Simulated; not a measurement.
**Geometry relaxation, with input and output: Mn**

The run: geometry relaxation of Mn (2 atoms in the cell). Method and program: DFT, LDA, plane waves, PAW.

The structure was built on a prototype by a generator; it need not be a known phase. The run did not end well.

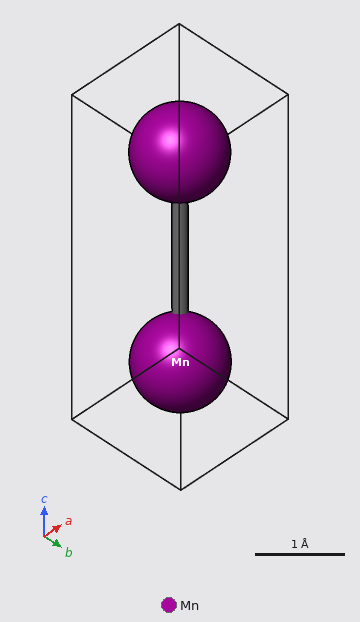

Fig. 1: The input geometry (ball-and-stick view of the cell of the calculation, seen at an oblique angle). An atom can appear more than once, as a periodic image. Near neighbours in the periodic cell (some may lie outside the picture): Mn has 12 Mn at 2.42 to 2.44 Å.

**Input**
```yaml
crystal:
  lattice:
    - [2.4379025143, 0.0, 0.0]
    - [-1.2189512572, 2.1112855093, 0.0]
    - [0.0, 0.0, 3.9494020732]
  atoms:
    - { symbol: Mn, position: [0.3333333333, 0.6666666667, 0.25], spin: 3.0 }
    - { symbol: Mn, position: [0.6666666667, 0.3333333333, 0.75], spin: 3.0 }
  symmetry: { detect: false }
magnetization:
  spin_polarized: true
kpoints:
  mp_grid: { grid: [20, 20, 11] }
scf:
  occupations: { method: fermi_dirac, width: 0.08 }
  n_extra_bands: 16
hamiltonian:
  xc: lda
  pseudopotentials: { kind: paw }
output:
  forces: true
  stress: true
relax:
  f_tol: 0.005
  max_steps: 40
  cell: {}
```

Machine: 1 thread of Arm Neoverse V1, 112 GiB of memory available, shared host.

Run as:
```bash
dft run input.yaml --threads 1 --pin off --max-ram 3072MiB --backend cpu --events-out ev --progress --plain --runs-dir out
```

**What the program printed**
```
scf.n_extra_bands = 16 over 15 filled bands (N_el = 30.0): the run solves 31 bands
the start keeps a symmetry that the run doesn't impose, so 2 atoms are moved at random by 1.00e-2 Å, to let the relaxation leave a saddle point. relax.escape_saddle: false keeps them in place
Engine: dft, aarch64-unknown-linux-gnu
Pseudopotentials: kind: paw
Pseudopotential: Mn, paw, valence charge 15, recommended cutoff 420 eV (normal), Mn.paw
Functional definition: SPW92
  exchange = slater_x
  correlation = pw_c
Crystal: 2 atoms, lattice volume = 20.328 Å³
Basis set: ecut = 420 eV, 391 PW (Γ)
Bands: 31, of which v1, the nominal top of the filled ones, is band 15 counted from 1 (14 counted from 0)
Symmetry: 1 space group operations
k-points: 2202 of 4400 (time reversal used)
Non-local potential: Mn, projectors of the file, l = 0: 3, l = 1: 2, l = 2: 3, l = 3: 1
PAW form: soft (Blöchl's): semilocal exchange-correlation on the pseudo side does not see the compensation charge
PAW frozen core: Mn, regenerated for the run's functional, and the local potential with it (the file was generated under x = pbe(κ = 0.804, μ = 0.2195149727645171), c = pbe(β = 0.06672455060314922))
PAW one-centre angular grid: Mn, 590 points (default); XC on 64 Gauss nodes
Initial density: superposition of atomic densities (chi_scale 0.1, normalization cell)
Starting moments: Σ|m| = 6 μB on 2 of 2 sites
Initial wavefunctions: pseudopotential atomic-orbital guess
Functional: x = slater, c = lda
SCF iter   1: F=—  HF=-7680.794836 eV  |F-HF|=—  |Δ(HF+E_count)|=         —  Δρ=2.11e-1 (↑2.11e-1 ↓5.83e-2)  dr2=6.36e0  dr2_m=2.38e0  M=3.791 μB ∫|m|=3.801 μB  β_m=0.30  ethr=3.10e-3  ⟨swp⟩=4.5  Hψ=513755  notcnv=0  defer=1988
Mixer restart at iter 1: flushing history
preconditioner: auto → none  [metal: Δε(μ)=0.000 eV  Ē_g=18.880 eV  σ=0.080 eV  W_gap=0.00  n_scr=2 (ndim 8)  ℏωp=30.8 eV  f_vac=0.000  D(μ)=3.13/eV (n_scr^D=42)  sad-step TF]
SCF iter   2: F=—  HF=-7678.927124 eV  |F-HF|=—  |Δ(HF+E_count)|=    1.87e0  Δρ=8.87e-2 (↑8.87e-2 ↓4.89e-2)  dr2=5.24e-1  dr2_m=8.05e-1  M=3.903 μB ∫|m|=3.912 μB  β_m=0.39  ethr=3.10e-3  ⟨swp⟩=3.6  Hψ=270855  notcnv=0  defer=33884
SCF iter   3: F=—  HF=-7680.362176 eV  |F-HF|=—  |Δ(HF+E_count)|=    1.44e0  Δρ=5.82e-2 (↑5.82e-2 ↓5.21e-2)  dr2=2.80e-2  dr2_m=5.60e-1  M=3.474 μB ∫|m|=3.482 μB  β_m=0.65  ethr=1.75e-3  ⟨swp⟩=2.0  Hψ=161858  notcnv=0  defer=33883
SCF iter   4: F=—  HF=-7683.877456 eV  |F-HF|=—  |Δ(HF+E_count)|=         —  Δρ=2.15e-1 (↑2.15e-1 ↓1.70e-1)  dr2=3.24e-1  dr2_m=6.88e0  M=0.170 μB ∫|m|=0.170 μB  β_m=1.00  ethr=9.32e-5  ⟨swp⟩=3.0  Hψ=252417  notcnv=0  defer=33886
Mixer restart at iter 4: flushing history
SCF iter   5: F=—  HF=-7683.655606 eV  |F-HF|=—  |Δ(HF+E_count)|=   2.22e-1  Δρ=7.81e-2 (↑7.36e-2 ↓7.81e-2)  dr2=2.95e0  dr2_m=1.94e-3  M=0.095 μB ∫|m|=0.095 μB  β_m=0.70  ethr=1.67e-4  ⟨swp⟩=3.5  Hψ=303952  notcnv=0  defer=34003
SCF iter   6: F=—  HF=-7685.204952 eV  |F-HF|=—  |Δ(HF+E_count)|=    1.55e0  Δρ=1.23e-1 (↑1.23e-1 ↓1.13e-1)  dr2=7.05e0  dr2_m=5.61e-3  M=0.022 μB ∫|m|=0.022 μB  β_m=0.48  ethr=1.67e-4  ⟨swp⟩=4.3  Hψ=373668  notcnv=0  defer=23042  recentre
SCF iter   7: F=—  HF=-7682.690950 eV  |F-HF|=—  |Δ(HF+E_count)|=    2.51e0  Δρ=4.62e-3 (↑3.56e-3 ↓4.62e-3)  dr2=6.26e-4  dr2_m=3.00e-3  M=0.034 μB ∫|m|=0.034 μB  β_m=0.74  ethr=1.67e-4  ⟨swp⟩=3.4  Hψ=317420  notcnv=0  defer=32049
SCF iter   8: F=—  HF=-7682.691170 eV  |F-HF|=—  |Δ(HF+E_count)|=   2.20e-4  Δρ=2.96e-3 (↑1.10e-3 ↓2.96e-3)  dr2=7.38e-4  dr2_m=6.90e-4  M=0.012 μB ∫|m|=0.012 μB  β_m=0.87  ethr=2.09e-6  ⟨swp⟩=2.6  Hψ=222338  notcnv=0  defer=28503
SCF iter   9: F=—  HF=-7682.691261 eV  |F-HF|=—  |Δ(HF+E_count)|=   9.13e-5  Δρ=1.03e-3 (↑4.72e-4 ↓1.03e-3)  dr2=4.88e-4  dr2_m=4.27e-5  M=-0.003 μB ∫|m|=0.003 μB  β_m=0.73  ethr=2.09e-6  ⟨swp⟩=2.2  Hψ=173238  notcnv=0  defer=28503
SCF iter  10: F=—  HF=-7682.691114 eV  |F-HF|=—  |Δ(HF+E_count)|=   1.48e-4  Δρ=4.67e-4 (↑3.59e-4 ↓4.67e-4)  dr2=1.43e-4  dr2_m=1.95e-6  M=-0.001 μB ∫|m|=0.001 μB  β_m=0.61  ethr=1.63e-6  ⟨swp⟩=1.5  Hψ=142766  notcnv=0  defer=28503
SCF iter  11: F=—  HF=-7682.691102 eV  |F-HF|=—  |Δ(HF+E_count)|=   1.15e-5  Δρ=3.98e-4 (↑3.96e-4 ↓3.98e-4)  dr2=1.51e-4  dr2_m=1.33e-8  M=0.000 μB ∫|m|=0.000 μB  β_m=0.40  ethr=4.76e-7  ⟨swp⟩=1.1  Hψ=140224  notcnv=0  defer=28503
SCF iter  12: F=—  HF=-7682.691090 eV  |F-HF|=—  |Δ(HF+E_count)|=   1.17e-5  Δρ=1.51e-4 (↑1.51e-4 ↓1.51e-4)  dr2=2.23e-5  dr2_m=1.12e-8  M=0.000 μB ∫|m|=0.000 μB  β_m=0.70  ethr=4.76e-7  ⟨swp⟩=1.0  Hψ=136524  notcnv=0  defer=28503
SCF iter  13: F=—  HF=-7682.691089 eV  |F-HF|=—  |Δ(HF+E_count)|=   1.07e-6  Δρ=1.55e-5 (↑1.55e-5 ↓1.51e-5)  dr2=1.21e-7  dr2_m=9.29e-10  M=0.000 μB ∫|m|=0.000 μB  β_m=0.56  ethr=7.42e-8  ⟨swp⟩=1.0  Hψ=136524  notcnv=0  defer=28503
SCF iter  14: F=—  HF=-7682.691089 eV  |F-HF|=—  |Δ(HF+E_count)|=   2.54e-8  Δρ=8.31e-6 (↑8.31e-6 ↓8.01e-6)  dr2=5.47e-8  dr2_m=2.73e-10  M=0.000 μB ∫|m|=0.000 μB  β_m=0.78  ethr=4.03e-10  ⟨swp⟩=2.5  Hψ=175871  notcnv=0  defer=28503
```

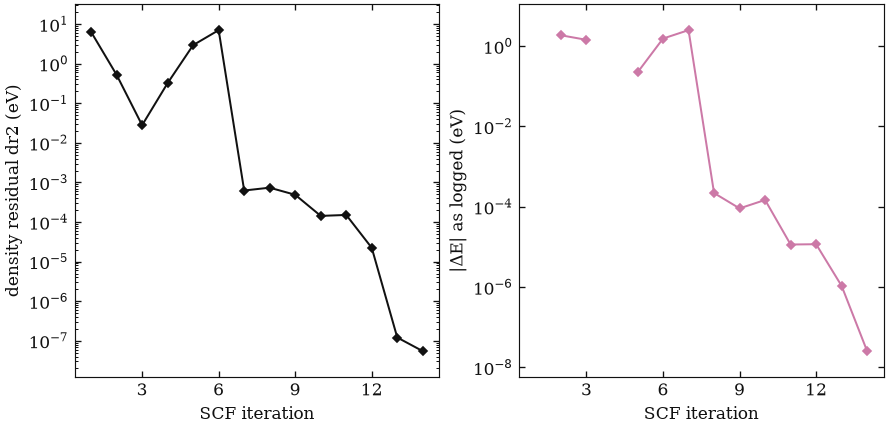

Fig. 2: Convergence of the self-consistent field: density residual dr2 and size of the energy change against the SCF iteration. The run ended after 14 iterations.

```
Error: SIGTERM received: cancelled by the caller after 14 completed SCF iterations
```

**What the run reported**

| quantity | value |
| --- | --- |
| outcome | stopped at the time limit |
| space group (tolerance 0.01 Å) | P6₃/mmc (194) |
| wall time | 8.1 min |
| peak memory | 2.4 GiB |

**Diagnosis**

Settings chosen away from the usual ones: crystal.symmetry = {"detect": false}, scf.n_extra_bands = 16. The run was cut off by its time limit, so the output is incomplete. Notes on the run: cancelled by the caller after 14 completed SCF iterations.
